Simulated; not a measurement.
# Monolayer of PtSe2, 48 atoms

What do PBEsol, HSE06 and r²SCAN give for the perfect crystal in this cell, and at what cost?

Method: density functional theory, PAW datasets, plane waves.

## Step 1: The system as built

48 atoms (16 Pt, 32 Se); a = 14.801 Å, b = 14.801 Å, c = 18.000 Å, α = 90.00°, β = 90.00°, γ = 120.00°.

The runs, in order: (2) PBEsol single point at the Γ point alone, on 1 × data-centre GPU with 8 threads; (3) HSE06 single point at the Γ point alone, on 1 × data-centre GPU with 8 threads; (4) r²SCAN single point at the Γ point alone, on 1 × data-centre GPU with 8 threads.

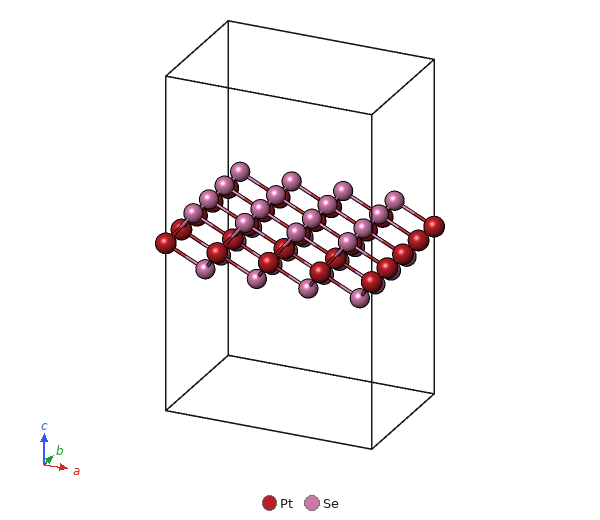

The starting cell, seen slightly off an axis (platinum red, selenium pink). Atoms on faces are repeated.

## Step 2: Single point with PBEsol

File in.yaml:

```yaml
crystal:
  lattice:
    - [14.801083, 0.000000, 0.000000]
    - [-7.400542, 12.818114, 0.000000]
    - [0.000000, 0.000000, 18.000000]
  atoms:
    - { symbol: Pt, position: [0.000000, 0.000000, 0.500000] }
    - { symbol: Pt, position: [0.000000, 0.250000, 0.500000] }
    - { symbol: Pt, position: [0.000000, 0.500000, 0.500000] }
    - { symbol: Pt, position: [0.000000, 0.750000, 0.500000] }
    - { symbol: Pt, position: [0.250000, 0.000000, 0.500000] }
    - { symbol: Pt, position: [0.250000, 0.250000, 0.500000] }
    - { symbol: Pt, position: [0.250000, 0.500000, 0.500000] }
    - { symbol: Pt, position: [0.250000, 0.750000, 0.500000] }
    - { symbol: Pt, position: [0.500000, 0.000000, 0.500000] }
    - { symbol: Pt, position: [0.500000, 0.250000, 0.500000] }
    - { symbol: Pt, position: [0.500000, 0.500000, 0.500000] }
    - { symbol: Pt, position: [0.500000, 0.750000, 0.500000] }
    - { symbol: Pt, position: [0.750000, 0.000000, 0.500000] }
    - { symbol: Pt, position: [0.750000, 0.250000, 0.500000] }
    - { symbol: Pt, position: [0.750000, 0.500000, 0.500000] }
    - { symbol: Pt, position: [0.750000, 0.750000, 0.500000] }
    - { symbol: Se, position: [0.083333, 0.166667, 0.571975] }
    - { symbol: Se, position: [0.083333, 0.416667, 0.571975] }
    - { symbol: Se, position: [0.083333, 0.666667, 0.571975] }
    - { symbol: Se, position: [0.083333, 0.916667, 0.571975] }
    - { symbol: Se, position: [0.333333, 0.166667, 0.571975] }
    - { symbol: Se, position: [0.333333, 0.416667, 0.571975] }
    - { symbol: Se, position: [0.333333, 0.666667, 0.571975] }
    - { symbol: Se, position: [0.333333, 0.916667, 0.571975] }
    - { symbol: Se, position: [0.583333, 0.166667, 0.571975] }
    - { symbol: Se, position: [0.583333, 0.416667, 0.571975] }
    - { symbol: Se, position: [0.583333, 0.666667, 0.571975] }
    - { symbol: Se, position: [0.583333, 0.916667, 0.571975] }
    - { symbol: Se, position: [0.833333, 0.166667, 0.571975] }
    - { symbol: Se, position: [0.833333, 0.416667, 0.571975] }
    - { symbol: Se, position: [0.833333, 0.666667, 0.571975] }
    - { symbol: Se, position: [0.833333, 0.916667, 0.571975] }
    - { symbol: Se, position: [0.166667, 0.083333, 0.428025] }
    - { symbol: Se, position: [0.166667, 0.333333, 0.428025] }
    - { symbol: Se, position: [0.166667, 0.583333, 0.428025] }
    - { symbol: Se, position: [0.166667, 0.833333, 0.428025] }
    - { symbol: Se, position: [0.416667, 0.083333, 0.428025] }
    - { symbol: Se, position: [0.416667, 0.333333, 0.428025] }
    - { symbol: Se, position: [0.416667, 0.583333, 0.428025] }
    - { symbol: Se, position: [0.416667, 0.833333, 0.428025] }
    - { symbol: Se, position: [0.666667, 0.083333, 0.428025] }
    - { symbol: Se, position: [0.666667, 0.333333, 0.428025] }
    - { symbol: Se, position: [0.666667, 0.583333, 0.428025] }
    - { symbol: Se, position: [0.666667, 0.833333, 0.428025] }
    - { symbol: Se, position: [0.916667, 0.083333, 0.428025] }
    - { symbol: Se, position: [0.916667, 0.333333, 0.428025] }
    - { symbol: Se, position: [0.916667, 0.583333, 0.428025] }
    - { symbol: Se, position: [0.916667, 0.833333, 0.428025] }
kpoints:
  mp_grid: { grid: [1, 1, 1] }
hamiltonian:
  xc: pbesol
scf:
  occupations: { method: fermi_dirac, width: 0.01 }
output:
  forces: true
  eigenvalues: true
  stress: true
  populations: true
  eigenstates: { kpoints: [[0, 0, 0]], e_range: [-6.0, 6.0], localisation: true }
```

The program printed:

```text
Pseudopotentials: kind: paw
Functional definition: PBEsol
  exchange = pbesol_x
  correlation = pbesol_c
Crystal: 48 atoms, lattice volume = 3414.995 Å³
Basis set: ecut = 420 eV, 66631 PW (Γ), exchange–correlation on 200×200×250 points (8 copies of the dense FFT grid, shifted against one another)
Bands: 480, of which v1, the nominal top of the filled ones, is band 400 counted from 1 (399 counted from 0)
Symmetry: 192 space group operations
Space group: P-3m1 (ITA 164), of the structure as read, at distance tolerance 1.5e-4 Å
k-points: 1
Non-local potential: Pt, projectors of the file, l = 0: 3, l = 1: 2, l = 2: 2, l = 3: 1
Non-local potential: Se, projectors of the file, l = 0: 2, l = 1: 2, l = 2: 3, l = 3: 1
PAW form: soft (Blöchl's): semilocal exchange-correlation on the pseudo side does not see the compensation charge
PAW frozen core: Pt, regenerated for the run's functional, and the local potential with it (the file was generated under x = pbe(κ = 0.804, μ = 0.2195149727645171), c = pbe(β = 0.06672455060314922))
PAW frozen core: Se, regenerated for the run's functional, and the local potential with it (the file was generated under x = pbe(κ = 0.804, μ = 0.2195149727645171), c = pbe(β = 0.06672455060314922))
PAW one-centre angular grid: Pt, 590 points (default); XC on 64 Gauss nodes
PAW one-centre angular grid: Se, 590 points (default); XC on 64 Gauss nodes
Initial density: superposition of atomic densities (neutral atoms: chi_scale 0, normalization atom), corrected by the library's trained network
Initial wavefunctions: pseudopotential atomic-orbital guess
Functional: x = pbesol(κ = 0.804, μ = 0.12345679012345678), c = pbesol(β = 0.046)
SCF iter   1: F=—  HF=-371732.651277 eV  |F-HF|=—  |Δ(HF+E_count)|=         —  Δρ=2.17e-3  dr2=1.57e-1  ethr=1.77e-3  ⟨swp⟩=7.0  Hψ=1813  notcnv=0  defer=26
preconditioner: auto → Resta (q_TF=auto, 2.142 Å⁻¹)  ε∞=2.6  [insulator: Δε(μ)=1.428 eV  Ē_g=9.376 eV  σ=0.010 eV  W_gap=1.00  n_scr=540 (ndim 8)  ℏωp=11.9 eV  f_vac=0.680  D(μ)=0.00/eV (n_scr^D=0)  ε∞_Penn≈2.6  vacuum switching on, ρ_ref=6.4e-3 e/Å³]
SCF iter   2: F=—  HF=-371732.616707 eV  |F-HF|=—  |Δ(HF+E_count)|=   3.46e-2  Δρ=1.04e-3  dr2=7.12e-2  ethr=1.96e-5  ⟨swp⟩=3.0  Hψ=1033  notcnv=0  defer=68
SCF iter   3: F=—  HF=-371732.612893 eV  |F-HF|=—  |Δ(HF+E_count)|=   3.81e-3  Δρ=5.55e-4  dr2=9.36e-3  ethr=8.90e-6  ⟨swp⟩=2.0  Hψ=568  notcnv=0  defer=68
SCF iter   4: F=—  HF=-371732.617014 eV  |F-HF|=—  |Δ(HF+E_count)|=   4.12e-3  Δρ=1.55e-4  dr2=1.19e-3  ethr=1.17e-6  ⟨swp⟩=2.0  Hψ=587  notcnv=0  defer=68
SCF iter   5: F=—  HF=-371732.612430 eV  |F-HF|=—  |Δ(HF+E_count)|=   4.58e-3  Δρ=4.34e-5  dr2=9.98e-5  ethr=1.49e-7  ⟨swp⟩=2.0  Hψ=588  notcnv=0  defer=68
SCF iter   6: F=—  HF=-371732.613282 eV  |F-HF|=—  |Δ(HF+E_count)|=   8.52e-4  Δρ=1.36e-5  dr2=7.49e-6  ethr=1.25e-8  ⟨swp⟩=2.0  Hψ=588  notcnv=0  defer=68
SCF iter   7: F=—  HF=-371732.613288 eV  |F-HF|=—  |Δ(HF+E_count)|=   6.81e-6  Δρ=2.37e-6  dr2=1.34e-7  ethr=9.36e-10  ⟨swp⟩=3.0  Hψ=634  notcnv=0  defer=68
SCF iter   8: F=-371732.613289 eV  HF=-371732.613289 eV  |F-HF|=5.70e-9  |Δ(HF+E_count)|=   5.18e-7  Δρ=3.05e-7  dr2=2.48e-9  ethr=1.25e-11  ⟨swp⟩=15.0  Hψ=2233  notcnv=0
SCF 1 converged in 8 iterations: F = -371732.613289 eV  dr2 = 2.48e-9
NSCF: frozen V_eff on 1 k-points
SCF converged after 8 iterations
Free energy (F): -371732.613289 eV
Harris-Foulkes:  -371732.613289 eV  (|F-HF|=5.70e-9)
Internal energy: -371732.613289 eV  (E = F + TS)
E sigma→0 (E₀):  -371732.613289 eV
Fermi energy:    0.103396 eV
--- Per-component energies (eV) ---
  E_band       = -25534.014979
  E_kinetic    = 13994.130767
  E_local      = -662627.332721  (includes V_loc(G=0)·N_el)
  E_nonlocal   = -15707.590868
  E_hartree    = 322251.722853
  E_xc         = -7468.546132
  E_vxc        = -7972.337865  (∫ρ·V_xc dr)
  E_paw        = -208849.786826  (= ΣΔE_a)
  E_vpaw       = 2275.704037  (= ΣTr[D̂ρ^β])
  E_aug_tail   = -0.015876  (compensation charges beyond the density's cutoff)
  E_ewald      = 186637.943401
  E_core_change = 36.862113  (= ΣΔE_core)
  E_smearing   = -0.000000  (= −TS)
  E_closure    = 0.000000  (closes the sum)
  Σ components = -371732.613289   (vs F -371732.613289, Δ=0.00e0)
--- Forces (eV/Å), atoms counted from 1 ---
  atom   1  Pt     0.00000000     0.00000000    -0.00000000
  atom   2  Pt     0.00000000    -0.00000000    -0.00000000
  atom   3  Pt     0.00000000     0.00000000    -0.00000000
  atom   4  Pt     0.00000000    -0.00000000    -0.00000000
  atom   5  Pt     0.00000000    -0.00000000    -0.00000000
  atom   6  Pt     0.00000000     0.00000000     0.00000000
  atom   7  Pt     0.00000000    -0.00000000    -0.00000000
  atom   8  Pt     0.00000000     0.00000000    -0.00000000
  atom   9  Pt     0.00000000     0.00000000    -0.00000000
  atom  10  Pt     0.00000000     0.00000000     0.00000000
  atom  11  Pt     0.00000000     0.00000000     0.00000000
  atom  12  Pt     0.00000000     0.00000000    -0.00000000
  atom  13  Pt    -0.00000000    -0.00000000     0.00000000
  atom  14  Pt     0.00000000    -0.00000000     0.00000000
  atom  15  Pt     0.00000000    -0.00000000     0.00000000
  atom  16  Pt     0.00000000    -0.00000000     0.00000000
  atom  17  Se     0.00000000     0.00000000     0.03020760
  atom  18  Se     0.00000000     0.00000000     0.03020760
  atom  19  Se     0.00000000     0.00000000     0.03020760
  atom  20  Se     0.00000000     0.00000000     0.03020760
  atom  21  Se     0.00000000    -0.00000000     0.03020760
  atom  22  Se     0.00000000     0.00000000     0.03020760
  atom  23  Se     0.00000000     0.00000000     0.03020760
  atom  24  Se     0.00000000     0.00000000     0.03020760
  atom  25  Se     0.00000000    -0.00000000     0.03020760
  atom  26  Se     0.00000000    -0.00000000     0.03020760
  atom  27  Se     0.00000000     0.00000000     0.03020760
  atom  28  Se     0.00000000    -0.00000000     0.03020760
  atom  29  Se     0.00000000     0.00000000     0.03020760
  atom  30  Se     0.00000000    -0.00000000     0.03020760
  atom  31  Se     0.00000000    -0.00000000     0.03020760
  atom  32  Se     0.00000000     0.00000000     0.03020760
  atom  33  Se     0.00000000    -0.00000000    -0.03020760
  atom  34  Se     0.00000000     0.00000000    -0.03020760
  atom  35  Se     0.00000000    -0.00000000    -0.03020760
  atom  36  Se     0.00000000     0.00000000    -0.03020760
  atom  37  Se     0.00000000    -0.00000000    -0.03020760
  atom  38  Se     0.00000000     0.00000000    -0.03020760
  atom  39  Se     0.00000000     0.00000000    -0.03020760
  atom  40  Se     0.00000000     0.00000000    -0.03020760
  atom  41  Se     0.00000000    -0.00000000    -0.03020760
  atom  42  Se     0.00000000    -0.00000000    -0.03020760
  atom  43  Se     0.00000000    -0.00000000    -0.03020760
  atom  44  Se     0.00000000    -0.00000000    -0.03020760
  atom  45  Se     0.00000000     0.00000000    -0.03020760
  atom  46  Se     0.00000000     0.00000000    -0.03020760
  atom  47  Se     0.00000000     0.00000000    -0.03020760
  atom  48  Se     0.00000000     0.00000000    -0.03020760
  max |Σ_I F_I| component: 6.94e-18 eV/Å
--- Stress (GPa, compression-positive) ---
        0.108850       0.000000       0.000000
        0.000000       0.108850       0.000000
        0.000000       0.000000       0.058852
  P = ⅓ Tr σ = 0.0922 GPa (0.922 kbar)
--- Band table (eV) ---
  k-point 0: bands = ["-99.1564", "-99.1563", "-99.1563", "-99.1563", "-99.1563", "-99.1563", "-99.1563", "-99.1562", "-99.1562", "-99.1562", "-99.1562", "-99.1562", "-99.1562", "-99.1562", "-99.1562", "-99.1562", "-53.3628", "-53.3628", "-53.3628", "-53.3608", "-53.3608", "-53.3608", "-53.3608", "-53.3608", "-53.3608", "-53.3573", "-53.3573", "-53.3573", "-53.3573", "-53.3573", "-53.3573", "-53.3569", "-53.3569", "-53.3569", "-53.3569", "-53.3569", "-53.3569", "-53.3549", "-53.3549", "-53.3549", "-53.3533", "-53.3533", "-53.3533", "-53.3533", "-53.3533", "-53.3533", "-53.3518", "-53.3518", "-53.2795", "-53.2792", "-53.2792", "-53.2792", "-53.2792", "-53.2792", "-53.2792", "-53.2788", "-53.2788", "-53.2788", "-53.2788", "-53.2788", "-53.2788", "-53.2788", "-53.2788", "-53.2788", "-47.9569", "-47.9569", "-47.9569", "-47.9569", "-47.9569", "-47.9567", "-47.9567", "-47.9567", "-47.9567", "-47.9567", "-47.9567", "-47.9564", "-47.9564", "-47.9564", "-47.9564", "-47.9564", "-47.9564", "-47.9561", "-47.9561", "-47.9561", "-47.9561", "-47.9561", "-47.9561", "-47.9560", "-47.9560", "-47.9560", "-47.9560", "-47.9560", "-47.9560", "-47.9560", "-47.9560", "-47.9560", "-47.9559", "-47.9559", "-47.9559", "-47.9559", "-47.9559", "-47.9559", "-47.9555", "-47.9555", "-47.9555", "-47.9555", "-47.9555", "-47.9555", "-47.9552", "-47.9552", "-47.9552", "-47.9549", "-47.9549", "-47.9549", "-47.9549", "-47.9549", "-47.9549", "-47.9549", "-47.9549", "-47.9549", "-47.9549", "-47.9549", "-47.9549", "-47.9549", "-47.9549", "-47.9549", "-47.9549", "-47.9549", "-47.9334", "-47.9334", "-47.9332", "-47.9332", "-47.9332", "-47.9332", "-47.9332", "-47.9332", "-47.9331", "-47.9331", "-47.9331", "-47.9327", "-47.9327", "-47.9327", "-47.9327", "-47.9327", "-47.9327", "-47.9323", "-47.9323", "-47.9323", "-47.9323", "-47.9323", "-47.9323", "-47.9317", "-47.9317", "-47.9317", "-47.9317", "-47.9317", "-47.9317", "-47.9315", "-47.9315", "-47.9315", "-47.9315", "-47.9315", "-47.9315", "-47.9314", "-47.9314", "-47.9314", "-47.9313", "-47.9313", "-47.9313", "-47.9312", "-47.9312", "-47.9312", "-47.9312", "-47.9312", "-47.9312", "-47.9309", "-47.9309", "-47.9309", "-47.9307", "-47.9307", "-47.9307", "-47.9307", "-47.9307", "-47.9307", "-47.9304", "-47.9304", "-47.9304", "-47.9304", "-47.9304", "-47.9304", "-47.9301", "-47.9301", "-47.9219", "-47.9216", "-47.9216", "-47.9216", "-47.9216", "-47.9216", "-47.9216", "-47.9215", "-47.9214", "-47.9214", "-47.9214", "-47.9214", "-47.9214", "-47.9214", "-47.9214", "-47.9214", "-47.9214", "-47.9214", "-47.9214", "-47.9214", "-47.9214", "-47.9214", "-47.9214", "-47.9213", "-47.9213", "-47.9213", "-47.9213", "-47.9213", "-47.9213", "-47.9213", "-47.9213", "-47.9213", "-14.7952", "-14.1513", "-14.1513", "-14.1513", "-14.1513", "-14.1513", "-14.1513", "-13.3090", "-13.3090", "-13.3090", "-13.3090", "-13.3090", "-13.3090", "-13.2598", "-13.2598", "-13.2598", "-13.0418", "-13.0418", "-13.0418", "-13.0065", "-13.0065", "-13.0065", "-13.0065", "-13.0065", "-13.0065", "-12.9256", "-12.9256", "-12.9256", "-12.9256", "-12.9256", "-12.9256", "-12.8618", "-6.8898", "-6.8898", "-6.8898", "-6.1514", "-6.1514", "-6.1514", "-6.1514", "-6.1514", "-6.1514", "-5.8971", "-5.8971", "-5.8971", "-5.8971", "-5.8971", "-5.8971", "-5.8830", "-5.8830", "-5.8278", "-5.6095", "-5.6095", "-5.6095", "-5.6095", "-5.6095", "-5.6095", "-5.5531", "-5.5531", "-5.5531", "-5.5531", "-5.5531", "-5.5531", "-5.3992", "-5.3992", "-5.3992", "-5.2986", "-5.2986", "-5.2986", "-5.2986", "-5.2986", "-5.2986", "-5.1444", "-5.1444", "-5.1444", "-5.1444", "-5.1444", "-5.1444", "-4.6591", "-4.6591", "-4.6591", "-4.6185", "-4.6185", "-4.6185", "-4.6185", "-4.6185", "-4.6185", "-4.4904", "-4.4904", "-4.4904", "-4.3849", "-4.3849", "-4.3849", "-4.3849", "-4.3849", "-4.3849", "-4.2812", "-4.2812", "-4.2812", "-4.2812", "-4.2812", "-4.2812", "-3.7856", "-3.7856", "-3.7856", "-3.7856", "-3.7856", "-3.7856", "-3.5580", "-3.5580", "-2.9952", "-2.9952", "-2.9952", "-2.9667", "-2.9667", "-2.9667", "-2.9141", "-2.9141", "-2.9141", "-2.9141", "-2.9141", "-2.9141", "-2.8697", "-2.8697", "-2.8697", "-2.8697", "-2.8697", "-2.8697", "-2.6080", "-2.6080", "-2.6080", "-2.5553", "-2.5553", "-2.5553", "-2.5553", "-2.5553", "-2.5553", "-2.4889", "-2.4889", "-2.4889", "-2.0464", "-2.0464", "-2.0464", "-2.0464", "-2.0464", "-2.0464", "-2.0425", "-2.0425", "-2.0425", "-1.8400", "-1.2381", "-1.2060", "-1.2060", "-1.2060", "-1.2060", "-1.2060", "-1.2060", "-1.0328", "-1.0328", "-1.0328", "-1.0328", "-1.0328", "-1.0328", "-0.9668", "-0.9668", "-0.9668", "-0.9668", "-0.9668", "-0.9668", "-0.8223", "-0.8223", "-0.8223", "-0.8223", "-0.8223", "-0.8223", "-0.5901", "-0.5901", "0.8078", "0.8078", "0.8078", "0.8078", "0.8078", "0.8078", "0.9520", "0.9520", "0.9520", "0.9520", "0.9520", "0.9520", "1.6869", "1.6869", "1.6869", "1.6869", "1.6869", "1.6869", "1.8821", "1.8821", "1.8821", "2.0533", "2.0533", "2.0533", "2.0533", "2.0533", "2.0533", "2.2243", "2.2243", "2.2243", "2.4889", "2.4889", "4.0030", "4.1346", "4.1346", "4.1346", "4.6311", "4.9242", "4.9242", "4.9242", "4.9242", "4.9242", "4.9242", "5.0420", "5.2106", "5.4321", "5.4321", "5.4321", "5.4321", "5.4321", "5.4321", "5.5318", "5.5318", "5.5318", "5.5723", "5.5723", "5.5723", "5.5723", "5.5723", "5.5723", "5.6888", "5.6888", "5.6888", "5.6888", "5.6888", "5.6888", "6.3389", "6.3389", "6.3389", "6.3389", "6.3389", "6.3389", "6.4085", "6.4085", "6.4085", "6.4085", "6.4085", "6.4085", "6.4714", "6.9867"]
--- Löwdin populations: 48 sites ---
  site symbol       q [e]
     0     Pt     17.4436
     1     Pt     17.4436
     2     Pt     17.4436
     3     Pt     17.4436
     4     Pt     17.4436
     5     Pt     17.4436
     6     Pt     17.4436
     7     Pt     17.4436
     8     Pt     17.4436
     9     Pt     17.4436
    10     Pt     17.4436
    11     Pt     17.4436
    12     Pt     17.4436
    13     Pt     17.4436
    14     Pt     17.4436
    15     Pt     17.4436
    16     Se     16.1711
    17     Se     16.1711
    18     Se     16.1711
    19     Se     16.1711
    20     Se     16.1711
    21     Se     16.1711
    22     Se     16.1711
    23     Se     16.1711
    24     Se     16.1711
    25     Se     16.1711
    26     Se     16.1711
    27     Se     16.1711
    28     Se     16.1711
    29     Se     16.1711
    30     Se     16.1711
    31     Se     16.1711
    32     Se     16.1711
    33     Se     16.1711
    34     Se     16.1711
    35     Se     16.1711
    36     Se     16.1711
    37     Se     16.1711
    38     Se     16.1711
    39     Se     16.1711
    40     Se     16.1711
    41     Se     16.1711
    42     Se     16.1711
    43     Se     16.1711
    44     Se     16.1711
    45     Se     16.1711
    46     Se     16.1711
    47     Se     16.1711
  spilling = 0.004282 (of n_electrons = 800.000000)
```

Run time: 7.6 s. Hardware: 1 × data-centre GPU with 8 threads, shared host; peak host memory 3.4 GiB.

At the Γ point alone the filled levels end at -0.590 eV and the empty ones begin at 0.808 eV, a spacing of 1.40 eV.

The states next to the gap (eigenstates.tsv), from the top filled level:

```
level (eV)  spin  filling  atoms sharing it  main element  its share  largest atom
      0.00  both     2.00              38.5            Se       0.90             –
      0.00  both     2.00              38.5            Se       0.90             –
      1.40  both     0.00              33.9            Se       0.62             –
      1.40  both     0.00              34.1            Se       0.62             –
      1.40  both     0.00              34.2            Se       0.62             –
      1.40  both     0.00              36.1            Se       0.62             –
      1.40  both     0.00              36.2            Se       0.62             –
      1.40  both     0.00              36.8            Se       0.62             –
```

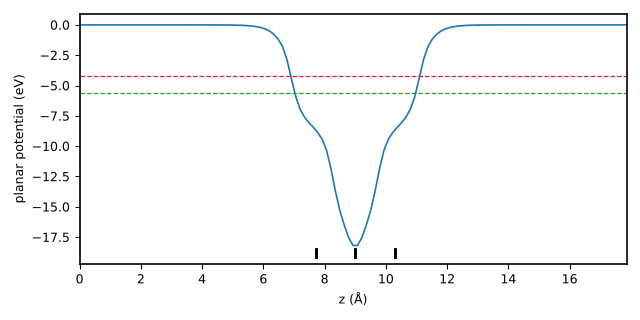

Planar mean of the electrostatic potential energy along c, from the vacuum level; ticks mark the atoms, dashed lines the top filled and lowest empty levels.

The top filled level lies 5.65 eV and the lowest empty level 4.25 eV below the vacuum level.

(Continued in part 2 of 3.)
